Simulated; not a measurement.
# NiSn3: magnetic states

Aim, for NiSn3: relax the cell, then find which magnetic order is lowest, then follow the energy without spin against volume.

Method: DFT PBEsol, scalar-relativistic, plane waves, PAW.

## 1. The starting structure

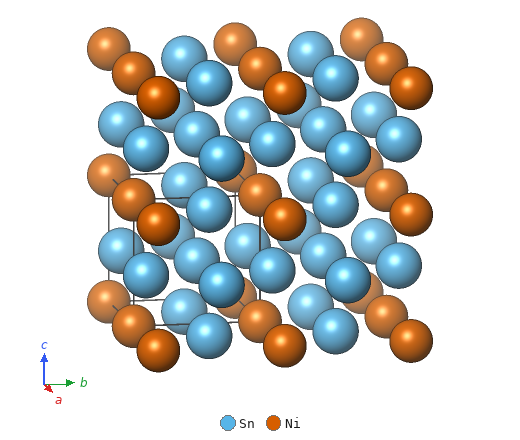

The starting structure, seen slightly off an axis (tin blue, nickel orange). 2×2×2 cells are drawn. Atoms on the faces are drawn again on the opposite ones.

Structure file:

```
CELL_PARAMETERS angstrom
4.25327 0.00000 0.00000
0.00000 4.25327 0.00000
0.00000 0.00000 4.25327
ATOMIC_POSITIONS crystal
Sn 0.00000 0.50000 0.50000
Sn 0.50000 0.00000 0.50000
Sn 0.50000 0.50000 0.00000
Ni 0.00000 0.00000 0.00000
```

The structure is invented: a known structure type filled with these elements, not a reported compound.

## 2. A first look at the start

Contents of input.yaml:

```yaml
crystal:
  lattice:
    - [4.2532700756, 0.0, 0.0]
    - [0.0, 4.2532700756, 0.0]
    - [0.0, 0.0, 4.2532700756]
  atoms:
    - { symbol: Sn, position: [0.0, 0.5, 0.5] }
    - { symbol: Sn, position: [0.5, 0.0, 0.5] }
    - { symbol: Sn, position: [0.5, 0.5, 0.0] }
    - { symbol: Ni, position: [0.0, 0.0, 0.0], spin: 1.0 }
basis:
  ecutwfc: 420
kpoints:
  mp_grid: { grid: [4, 4, 4] }
hamiltonian:
  xc: pbesol
scf:
  occupations: { method: gaussian, width: 0.1 }
  lower_state_search: "off"
output:
  forces: true
  stress: true
  eigenvalues: true
  populations: true
magnetization:
  spin_polarized: true
```

Run with:

```bash
> dft run input.yaml --threads 1 --pin off --max-ram 2560MiB --backend cpu --events-out ev --progress --plain --runs-dir out
```

What it wrote, shortened:

```text
[...]
SCF converged after 20 iterations
Magnetization: 0.0000 μB (30.0000 up, 30.0000 down)
Absolute magnetization: 0.0000 μB (∫|ρ↑−ρ↓|, with the PAW one-centre terms)
Spin contamination: 0.0000 ħ² per cell (⟨S²⟩ above its minimum at these occupations)
Per-site moments (μB) at R_I (Å): [(5.345066693265258e-7, 1.240600396478264), (5.345066693002194e-7, 1.240600396478264), (5.345066693134243e-7, 1.240600396478264), (4.542272429819301e-6, 1.240600396478264)]
Free energy (F): -23652.989239 eV
[...]
E sigma→0 (E₀):  -23652.978736 eV
Entropy (-TS):   -0.021006 eV (-5.251 meV/atom)
Fermi energy:    14.614633 eV
[...]
--- Forces (eV/Å), atoms counted from 1 ---
  atom   1  Sn     0.00000000    -0.00000000    -0.00000000
  atom   2  Sn     0.00000000    -0.00000000    -0.00000000
  atom   3  Sn     0.00000000    -0.00000000     0.00000000
  atom   4  Ni    -0.00000000     0.00000000     0.00000000
[...]
--- Stress (GPa, compression-positive) ---
       10.413584      -0.000000       0.000000
       -0.000000      10.413584      -0.000000
        0.000000       0.000000      10.413584
  P = ⅓ Tr σ = 10.4136 GPa (104.136 kbar)
--- Band table (eV; the first three rows and the last of 20) ---
[...]
--- Löwdin populations: 4 sites ---
  site symbol       q [e]    m [muB]
     0     Sn     14.0207     0.0000
     1     Sn     14.0207     0.0000
     2     Sn     14.0207     0.0000
     3     Ni     17.6203     0.0000
  spilling = 0.005296 (of n_electrons = 60.000000)
```

It took 7.4 s on 1 thread of Arm Neoverse V2, shared host; peak memory 0.36 GiB.

Per atom:

| atom | Löwdin electrons |
| --- | --- |
| Sn1 | 14.02 |
| Sn2 | 14.02 |
| Sn3 | 14.02 |
| Ni4 | 17.62 |

The Löwdin counts miss 0.32 of the 60 electrons, which the atomic orbitals do not span, so they are no charges.

Read-out: pressure 10.4 GPa, largest force 0.00 eV/Å, gap on this mesh none (metal). With stress or forces this large, a rough relaxation on a coarse mesh goes ahead of the careful one.

## 3. A loose first relaxation

Contents of input.yaml:

```yaml
crystal:
  lattice:
    - [4.2532700756, 0.0, 0.0]
    - [0.0, 4.2532700756, 0.0]
    - [0.0, 0.0, 4.2532700756]
  atoms:
    - { symbol: Sn, position: [0.0, 0.5, 0.5] }
    - { symbol: Sn, position: [0.5, 0.0, 0.5] }
    - { symbol: Sn, position: [0.5, 0.5, 0.0] }
    - { symbol: Ni, position: [0.0, 0.0, 0.0] }
basis:
  ecutwfc: 420
kpoints:
  mp_grid: { grid: [6, 6, 6] }
hamiltonian:
  xc: pbesol
scf:
  occupations: { method: gaussian, width: 0.1 }
output:
  forces: true
  stress: true
  eigenvalues: true
relax:
  adjacent_minimum: "off"
  f_tol: 0.05
  max_steps: 80
  cell: { stress_tol: 0.5 }
```

Run with:

```bash
> dft run input.yaml --threads 1 --pin off --max-ram 2560MiB --backend cpu --events-out ev --progress --plain --runs-dir out
```

What it wrote:

```text
Warning: RAYON_NUM_THREADS=1 ignored (pool sized by the plan → 1); use --threads N
Engine: dft, aarch64-unknown-linux-gnu
Pseudopotentials: kind: paw
Pseudopotential: Sn, paw, valence charge 14, recommended cutoff 420 eV (normal), Sn.paw
Pseudopotential: Ni, paw, valence charge 18, recommended cutoff 420 eV (normal), Ni.paw
Functional definition: PBEsol
  exchange = pbesol_x
  correlation = pbesol_c
Crystal: 4 atoms, lattice volume = 76.943 Å³
Basis set: ecut = 420 eV, 1503 PW (Γ), exchange–correlation on 60×60×60 points (8 copies of the dense FFT grid, shifted against one another)
Bands: 36, of which v1, the nominal top of the filled ones, is band 30 counted from 1 (29 counted from 0)
Symmetry: 48 space group operations
Space group: Pm-3m (ITA 221), of the structure as read, at distance tolerance 4.3e-5 Å
k-points: 20 of 216
Non-local potential: Sn, projectors of the file, l = 0: 2, l = 1: 2, l = 2: 2, l = 3: 2
Non-local potential: Ni, projectors of the file, l = 0: 3, l = 1: 2, l = 2: 3, l = 3: 1
PAW form: soft (Blöchl's): semilocal exchange-correlation on the pseudo side does not see the compensation charge
PAW frozen core: Sn, regenerated for the run's functional, and the local potential with it (the file was generated under x = pbe(κ = 0.804, μ = 0.2195149727645171), c = pbe(β = 0.06672455060314922))
PAW frozen core: Ni, regenerated for the run's functional, and the local potential with it (the file was generated under x = pbe(κ = 0.804, μ = 0.2195149727645171), c = pbe(β = 0.06672455060314922))
PAW one-centre angular grid: Sn, 590 points (default); XC on 64 Gauss nodes
PAW one-centre angular grid: Ni, 590 points (default); XC on 64 Gauss nodes
Initial density: superposition of atomic densities (neutral atoms: chi_scale 0, normalization atom), corrected by the library's trained network
Initial wavefunctions: pseudopotential atomic-orbital guess
Functional: x = pbesol(κ = 0.804, μ = 0.12345679012345678), c = pbesol(β = 0.046)
SCF iter   1: F=—  HF=-23652.986417 eV  |F-HF|=—  |Δ(HF+E_count)|=         —  Δρ=5.34e-3  dr2=1.13e-2  ethr=1.77e-3  ⟨swp⟩=7.0  Hψ=3077  notcnv=0
preconditioner: auto → Kerker (q_TF=auto, 2.618 Å⁻¹)  [metal: Δε(μ)=0.065 eV  Ē_g=17.184 eV  σ=0.100 eV  W_gap=0.35  n_scr=26 (ndim 8)  ℏωp=30.5 eV  f_vac=0.000  D(μ)=3.58/eV (n_scr^D=26)]
SCF iter   2: F=—  HF=-23652.984497 eV  |F-HF|=—  |Δ(HF+E_count)|=   1.92e-3  Δρ=1.99e-3  dr2=1.43e-3  ethr=1.88e-5  ⟨swp⟩=2.5  Hψ=1480  notcnv=0  defer=1
SCF iter   3: F=—  HF=-23652.984291 eV  |F-HF|=—  |Δ(HF+E_count)|=   2.06e-4  Δρ=4.44e-4  dr2=1.05e-4  ethr=2.38e-6  ⟨swp⟩=2.6  Hψ=1153  notcnv=0  defer=1
SCF iter   4: F=—  HF=-23652.984279 eV  |F-HF|=—  |Δ(HF+E_count)|=   1.20e-5  Δρ=9.00e-5  dr2=5.98e-6  ethr=1.75e-7  ⟨swp⟩=1.5  Hψ=715  notcnv=0  defer=1
SCF iter   5: F=—  HF=-23652.984293 eV  |F-HF|=—  |Δ(HF+E_count)|=   1.41e-5  Δρ=3.39e-5  dr2=1.32e-6  ethr=9.96e-9  ⟨swp⟩=2.5  Hψ=1177  notcnv=0  defer=1
SCF iter   6: F=-23652.984293 eV  HF=-23652.984293 eV  |F-HF|=5.21e-8  |Δ(HF+E_count)|=   3.19e-7  Δρ=7.09e-6  dr2=6.60e-8  ethr=1.67e-10  ⟨swp⟩=6.1  Hψ=3686  notcnv=0
SCF 1 converged in 6 iterations: F = -23652.984293 eV  dr2 = 6.60e-8
relax step   1: F+E_penalty+E_count = -23652.98429310 eV  Δ(F+E_penalty+E_count) = +0.000e0 eV  max|allowed force component| = 2.156e-28 eV/Å  Δτ_max = 0.0000 Å  P = +10.363 GPa  Ω = 76.943 Å³  (6 SCF iters, dr2 threshold 1.00e-7 eV, accepted)
Crystal: 4 atoms, lattice volume = 88.753 Å³
Basis set: ecut = 420 eV, 1743 PW (Γ), exchange–correlation on 60×60×60 points (8 copies of the dense FFT grid, shifted against one another)
Initial density: handed on by an earlier stage of this run
Initial wavefunctions: those handed on with the density
iter 1 solved again at ethr=2.03e-3 eV; its pass at ethr=3.10e-3 eV (dr2=1.22e0 eV) is discarded
SCF iter   1: F=—  HF=-23653.296436 eV  |F-HF|=—  |Δ(HF+E_count)|=         —  Δρ=3.48e-2  dr2=1.23e0  ethr=2.03e-3  ⟨swp⟩=1.0  Hψ=4571  notcnv=0
preconditioner: auto → Kerker (q_TF=auto, 2.556 Å⁻¹)  [metal: Δε(μ)=0.007 eV  Ē_g=16.693 eV  σ=0.100 eV  W_gap=0.04  n_scr=26 (ndim 8)  ℏωp=28.4 eV  f_vac=0.000  D(μ)=5.85/eV (n_scr^D=80)]
SCF iter   2: F=—  HF=-23653.244845 eV  |F-HF|=—  |Δ(HF+E_count)|=   5.16e-2  Δρ=1.64e-2  dr2=3.38e-1  ethr=2.03e-3  ⟨swp⟩=1.6  Hψ=735  notcnv=0
SCF iter   3: F=—  HF=-23653.219225 eV  |F-HF|=—  |Δ(HF+E_count)|=   2.56e-2  Δρ=4.42e-3  dr2=2.55e-2  ethr=5.63e-4  ⟨swp⟩=1.1  Hψ=721  notcnv=0
SCF iter   4: F=—  HF=-23653.217233 eV  |F-HF|=—  |Δ(HF+E_count)|=   1.99e-3  Δρ=9.36e-4  dr2=5.54e-4  ethr=4.25e-5  ⟨swp⟩=1.1  Hψ=881  notcnv=0
SCF iter   5: F=—  HF=-23653.217135 eV  |F-HF|=—  |Δ(HF+E_count)|=   9.79e-5  Δρ=1.08e-4  dr2=1.02e-5  ethr=9.24e-7  ⟨swp⟩=2.0  Hψ=1276  notcnv=0
SCF iter   6: F=—  HF=-23653.217115 eV  |F-HF|=—  |Δ(HF+E_count)|=   1.95e-5  Δρ=4.63e-5  dr2=2.12e-6  ethr=1.70e-8  ⟨swp⟩=2.0  Hψ=1115  notcnv=0
SCF iter   7: F=-23653.217114 eV  HF=-23653.217115 eV  |F-HF|=5.63e-8  |Δ(HF+E_count)|=   6.96e-7  Δρ=9.20e-6  dr2=1.23e-7  ethr=6.67e-10  ⟨swp⟩=7.1  Hψ=3892  notcnv=0
SCF 2 converged in 7 iterations: F = -23653.217114 eV  dr2 = 1.23e-7
relax step   2: F+E_penalty+E_count = -23653.21711448 eV  Δ(F+E_penalty+E_count) = -2.328e-1 eV  max|allowed force component| = 3.694e-29 eV/Å  Δτ_max = 0.0000 Å  P = -2.172 GPa  Ω = 88.753 Å³  energy of the carried Pulay correction = -4.176e-3 eV  (7 SCF iters, dr2 threshold 4.00e-7 eV, accepted)
Crystal: 4 atoms, lattice volume = 86.455 Å³
iter 1 solved again at ethr=5.21e-5 eV; its pass at ethr=3.10e-3 eV (dr2=3.13e-2 eV) is discarded
SCF iter   1: F=—  HF=-23653.239422 eV  |F-HF|=—  |Δ(HF+E_count)|=         —  Δρ=5.67e-3  dr2=3.13e-2  ethr=5.21e-5  ⟨swp⟩=1.1  Hψ=4049  notcnv=0
preconditioner: auto → Kerker (q_TF=auto, 2.567 Å⁻¹)  [metal: Δε(μ)=0.030 eV  Ē_g=16.703 eV  σ=0.100 eV  W_gap=0.17  n_scr=26 (ndim 8)  ℏωp=28.8 eV  f_vac=0.000  D(μ)=4.82/eV (n_scr^D=32)]
SCF iter   2: F=—  HF=-23653.237749 eV  |F-HF|=—  |Δ(HF+E_count)|=   1.67e-3  Δρ=2.24e-3  dr2=6.91e-3  ethr=5.21e-5  ⟨swp⟩=1.0  Hψ=720  notcnv=0
SCF iter   3: F=—  HF=-23653.237122 eV  |F-HF|=—  |Δ(HF+E_count)|=   6.27e-4  Δρ=5.30e-4  dr2=4.93e-4  ethr=1.15e-5  ⟨swp⟩=1.0  Hψ=720  notcnv=0
SCF iter   4: F=—  HF=-23653.237078 eV  |F-HF|=—  |Δ(HF+E_count)|=   4.38e-5  Δρ=2.39e-4  dr2=3.25e-5  ethr=8.22e-7  ⟨swp⟩=1.8  Hψ=747  notcnv=0
SCF iter   5: F=—  HF=-23653.237060 eV  |F-HF|=—  |Δ(HF+E_count)|=   1.82e-5  Δρ=3.91e-5  dr2=1.53e-6  ethr=5.42e-8  ⟨swp⟩=2.0  Hψ=1023  notcnv=0
SCF iter   6: F=-23653.237060 eV  HF=-23653.237060 eV  |F-HF|=9.97e-8  |Δ(HF+E_count)|=   1.85e-7  Δρ=8.01e-6  dr2=1.02e-7  ethr=6.67e-10  ⟨swp⟩=6.8  Hψ=3254  notcnv=0
SCF 3 converged in 6 iterations: F = -23653.237060 eV  dr2 = 1.02e-7
relax step   3: F+E_penalty+E_count = -23653.23705976 eV  Δ(F+E_penalty+E_count) = -1.995e-2 eV  max|allowed force component| = 1.532e-29 eV/Å  Δτ_max = 0.0000 Å  P = -0.465 GPa  Ω = 86.455 Å³  energy of the carried Pulay correction = -3.410e-3 eV  (6 SCF iters, dr2 threshold 4.00e-7 eV, accepted)
Initial wavefunctions: pseudopotential atomic-orbital guess (no wavefunctions were taken with the density)
iter 1 solved again at ethr=5.49e-8 eV; its pass at ethr=3.10e-3 eV (dr2=3.29e-5 eV) is discarded
SCF iter   1: F=—  HF=-23653.239768 eV  |F-HF|=—  |Δ(HF+E_count)|=         —  Δρ=7.61e-4  dr2=1.40e-5  ethr=5.49e-8  ⟨swp⟩=3.7  Hψ=5054  notcnv=0
preconditioner: auto → Kerker (q_TF=auto, 2.567 Å⁻¹)  [metal: Δε(μ)=0.044 eV  Ē_g=16.713 eV  σ=0.100 eV  W_gap=0.25  n_scr=26 (ndim 8)  ℏωp=28.8 eV  f_vac=0.000  D(μ)=5.01/eV (n_scr^D=56)]
SCF iter   2: F=—  HF=-23653.240078 eV  |F-HF|=—  |Δ(HF+E_count)|=   3.10e-4  Δρ=3.89e-4  dr2=4.60e-6  ethr=2.33e-8  ⟨swp⟩=1.8  Hψ=1042  notcnv=0
SCF iter   3: F=—  HF=-23653.240163 eV  |F-HF|=—  |Δ(HF+E_count)|=   8.52e-5  Δρ=2.00e-5  dr2=4.97e-8  ethr=7.67e-9  ⟨swp⟩=1.0  Hψ=720  notcnv=0
SCF iter   4: F=—  HF=-23653.240163 eV  |F-HF|=—  |Δ(HF+E_count)|=   1.72e-7  Δρ=4.72e-6  dr2=1.10e-8  ethr=8.28e-11  ⟨swp⟩=2.0  Hψ=866  notcnv=0
iter 5 did not close the SCF: its close was put off for the readings that it lacked (scf_convergence_deferred on its scf_iter line)
SCF iter   5: F=-23653.240163 eV  HF=-23653.240163 eV  |F-HF|=3.98e-9  |Δ(HF+E_count)|=   3.26e-9  Δρ=2.22e-6  dr2=3.77e-9  ethr=1.83e-11  ⟨swp⟩=2.5  Hψ=1177  notcnv=0
SCF iter   6: F=-23653.240163 eV  HF=-23653.240163 eV  |F-HF|=1.46e-11  |Δ(HF+E_count)|=  5.09e-11  Δρ=3.64e-7  dr2=5.06e-11  ethr=6.28e-12  ⟨swp⟩=3.0  Hψ=2312  notcnv=0
SCF 4 converged in 6 iterations: F = -23653.240163 eV  dr2 = 5.06e-11
relax step   4: F+E_penalty+E_count = -23653.24016319 eV  Δ(F+E_penalty+E_count) = -3.103e-3 eV  max|allowed force component| = 1.857e-29 eV/Å  Δτ_max = 0.0000 Å  P = -0.467 GPa  Ω = 86.455 Å³  stress off target by 4.67e-1 GPa  SCF on the basis re-selected at this cell (its energy is not comparable with the rows above)  (6 SCF iters)
basis re-selected at this cell: Δ(F+E_penalty+E_count) = -3.103e-3 eV, ΔP = -0.002 GPa vs the last step (what re-selecting the basis moved, of the pressure what is left beyond the Pulay correction that the steps carried, after the strain that the cell walked since its last selection, with what the two solves' SCF thresholds leave and, on support functions, any second-order correction that the steps lacked; it is no measure of the basis error at this ecutwfc). This SCF's stress stands 4.67e-1 GPa from its target on what of the cell is left free (relax.cell.stress_tol is 5.00e-1 GPa) and its largest allowed force component is 1.86e-29 eV/Å (relax.f_tol is 5.00e-2 eV/Å): within both
SCF converged after 6 iterations
Free energy (F): -23653.240163 eV
Harris-Foulkes:  -23653.240163 eV  (|F-HF|=1.46e-11)
Internal energy: -23653.215128 eV  (E = F + TS)
E sigma→0 (E₀):  -23653.227646 eV
Entropy (-TS):   -0.025035 eV (-6.259 meV/atom)
Fermi energy:    12.568488 eV
--- Per-component energies (eV) ---
  E_band       = -538.962925
  E_kinetic    = 847.024537
  E_local      = -6608.881604  (includes V_loc(G=0)·N_el)
  E_nonlocal   = 556.566906
  E_hartree    = 3334.360691
  E_xc         = -1222.391602
  E_vxc        = -399.926480  (∫ρ·V_xc dr)
  E_paw        = -13798.054162  (= ΣΔE_a)
  E_vpaw       = -1602.468461  (= ΣTr[D̂ρ^β])
  E_aug_tail   = 0.000480  (compensation charges beyond the density's cutoff)
  E_ewald      = -6762.892183
  E_core_change = 1.051808  (= ΣΔE_core)
  E_smearing   = -0.025035  (= −TS)
  E_closure    = 0.000000  (closes the sum)
  Σ components = -23653.240163   (vs F -23653.240163, Δ=0.00e0)
--- Forces (eV/Å), atoms counted from 1 ---
  atom   1  Sn     0.00000000     0.00000000     0.00000000
  atom   2  Sn     0.00000000     0.00000000     0.00000000
  atom   3  Sn     0.00000000     0.00000000     0.00000000
  atom   4  Ni    -0.00000000    -0.00000000    -0.00000000
  max |Σ_I F_I| component: 2.67e-29 eV/Å
--- Stress (GPa, compression-positive) ---
       -0.466977      -0.000000       0.000000
       -0.000000      -0.466977      -0.000000
        0.000000      -0.000000      -0.466977
  P = ⅓ Tr σ = -0.4670 GPa (-4.670 kbar)
--- Band table (eV; the first three rows and the last of 20) ---
  k-point 0: bands = ["-89.4464", "-50.0223", "-50.0223", "-50.0223", "-9.0500", "-9.0500", "-9.0500", "-9.0284", "-8.8727", "-8.8727", "-8.7444", "-8.7444", "-8.7444", "-8.7197", "-8.7197", "-8.6091", "-8.5948", "-8.5948", "-8.5948", "0.9194", "8.2332", "8.2332", "9.1992", "9.1992", "9.1992", "11.5188", "11.5188", "11.5188", "12.0065", "12.0065", "12.6043", "15.8053", "15.8053", "15.8053", "17.2617", "17.2617"]
  k-point 1: bands = ["-89.4464", "-50.0223", "-50.0223", "-50.0223", "-9.0463", "-9.0222", "-9.0222", "-9.0091", "-8.8701", "-8.8564", "-8.7480", "-8.7456", "-8.7456", "-8.7355", "-8.7193", "-8.6264", "-8.6264", "-8.6233", "-8.5947", "1.1331", "6.5531", "8.3828", "9.3815", "9.3815", "10.3783", "11.5209", "11.5348", "11.5348", "11.7751", "12.1118", "13.6181", "15.2227", "15.2227", "15.2442", "16.1219", "17.0108"]
  k-point 2: bands = ["-89.4464", "-50.0224", "-50.0223", "-50.0223", "-9.0388", "-8.9615", "-8.9455", "-8.9455", "-8.8640", "-8.8152", "-8.7772", "-8.7556", "-8.7543", "-8.7543", "-8.7187", "-8.7047", "-8.7047", "-8.6599", "-8.5947", "1.7527", "4.6935", "8.7816", "9.8044", "9.8044", "11.1516", "11.1854", "11.5251", "11.7096", "11.7096", "12.3009", "13.7166", "13.7166", "14.4383", "14.5854", "16.3317", "17.5839"]
  k-point 19: bands = ["-89.4464", "-50.0223", "-50.0223", "-50.0223", "-8.9530", "-8.9530", "-8.9530", "-8.9075", "-8.9075", "-8.9075", "-8.8852", "-8.7510", "-8.7510", "-8.7510", "-8.7054", "-8.7054", "-8.6162", "-8.6162", "-8.6162", "5.7217", "5.7217", "5.7217", "6.8946", "8.4015", "8.4015", "8.4015", "11.3468", "11.6793", "11.6793", "11.9382", "11.9382", "11.9382", "20.1101", "20.1101", "20.8204", "20.8204"]
--- Relaxed structure (3 steps of the walk, 3 accepted, 1 SCFs on fresh bases) ---
  F+E_penalty+E_count = -23653.24016319 eV   max|allowed force component| = 1.857e-29 eV/Å   (the final SCF, on the basis selected at the relaxed cell)
  cell:  # Å, volume = 86.4549 Å³
    - [4.4217742697019355, -1.7945253492233152e-33, -2.8888949165808534e-33]
    - [-1.7945253492233152e-33, 4.4217742697019355, 3.209883240645393e-34]
    - [-2.8888949165808534e-33, 3.209883240645393e-34, 4.4217742697019355]
  atoms:
    - { symbol: Sn, position: [-5.131864576765719e-34, 0.5, 0.5] }
    - { symbol: Sn, position: [0.5, -3.3206182555544823e-34, 0.5] }
    - { symbol: Sn, position: [0.5, 0.5, -3.0187438686856754e-34] }
    - { symbol: Ni, position: [2.3848076562614156e-33, 1.5093719343428717e-34, 1.8112463212113363e-34] }
```

Run time: 14 s. Hardware: 1 thread of Arm Neoverse V2, shared host; peak memory 0.37 GiB.

The steps of the relaxation:

```
step  E - E(step 1) (eV/cell)  largest force component (eV/Å)  pressure (GPa)  volume (Å³)
   1                   0.0000                          0.0000           10.36        76.94
   2                  -0.2328                          0.0000           -2.17        88.75
   3                  -0.2528                          0.0000           -0.46        86.45
   4                  -0.2559                          0.0000           -0.47        86.45
```

Step 1 is the start. Step 4 repeats the geometry before it on a plane-wave basis chosen anew for that cell, so its energy need not be comparable with the rows above.

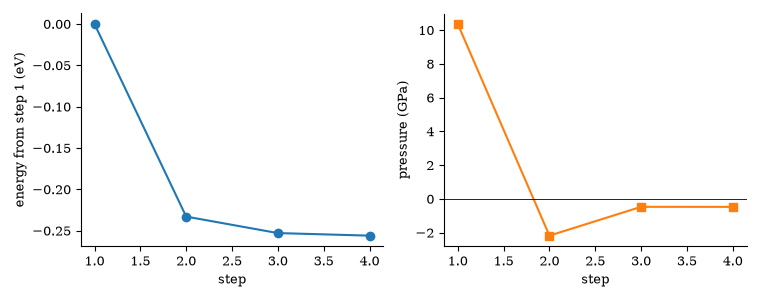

Energy and pressure along the relaxation.

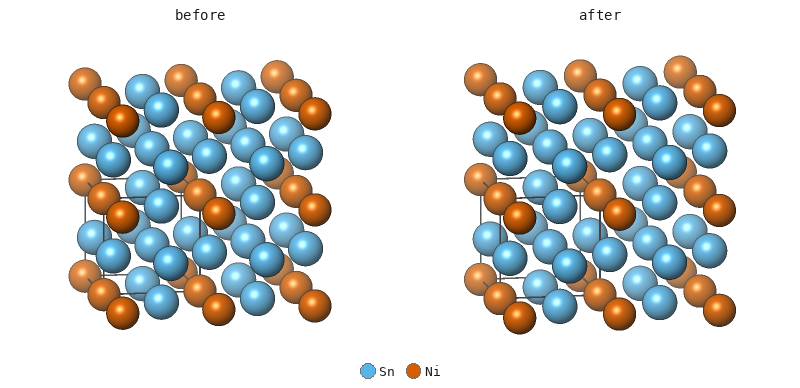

The structure before (left) and after (right) the relaxation, drawn at the same scale.

|  | before | after | change |
| --- | --- | --- | --- |
| a (Å) | 4.253 | 4.422 | +4.0 % |
| b (Å) | 4.253 | 4.422 | +4.0 % |
| c (Å) | 4.253 | 4.422 | +4.0 % |
| volume (Å³/atom) | 19.24 | 21.61 | +12.4 % |
| shortest distance (Å) | 3.008 | 3.127 | +4.0 % |
| space group (0.01 Å) | Pm-3m | Pm-3m | same |

The run keeps the 48 symmetry operations of the start, so it could not have lowered the symmetry.

(Part 1 of 2 ends here.)
